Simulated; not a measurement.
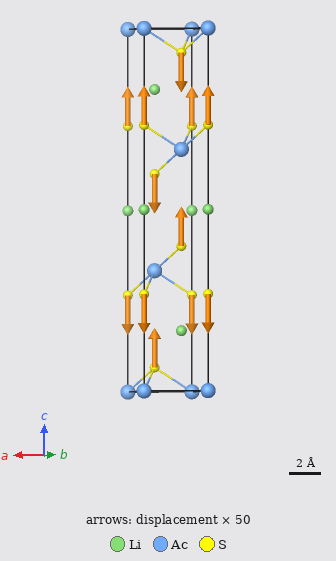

A relaxation of a crystal of LiAcS₂ (built on the NaFeO2 type) (coarse preliminary run). The starting structure is drawn; orange arrows show the displacements (the part carried along by the change of the cell is left out), 50 times their true length.

Style: ball-and-stick. Shown: the conventional cell (3 times the calculation's cell), from a free direction. Lengths and directions refer to the drawn axes.

Theory: DFT PBEsol, scalar-relativistic, plane waves, PAW. (plane-wave cutoff 600 eV; k-point mesh 6 × 6 × 6; occupations gaussian; smearing width 0.05 eV; no spin polarisation; cell relaxed at fixed volume; force threshold 0.04 eV/Å; at most 40 steps)

### Atoms of which element are displaced furthest, and by how much?

Sulfur: up to 0.053 Å, against 0.000 Å for actinium.

### What happened in the run?

The largest moves relative to the cell, 0.053 Å, are those of S atoms. Ac and Li stay in place. The drawn cell changes at constant volume: a = b 4.439 → 4.550 Å (+2.5 %), c 24.174 → 23.011 Å (−4.8 %). Near-neighbour distances that change, for instance: Ac–S 3.027 → 3.069 Å. The space group stays R-3m (No. 166). After 1 accepted move (2 points after the start) the energy has fallen by 87.7 meV per cell of the calculation. The largest force component goes from 0.18 to 0.013 eV/Å. The pressure goes from −4.48 to −5.83 GPa. At 1 point the geometry stayed and the basis and grid were re-selected for the new cell (energy shift of less than 0.05 meV per cell of the calculation at most each time). The run took 21 s on 4 threads of Arm Neoverse N1, on a shared host, peak memory 0.83 GiB.
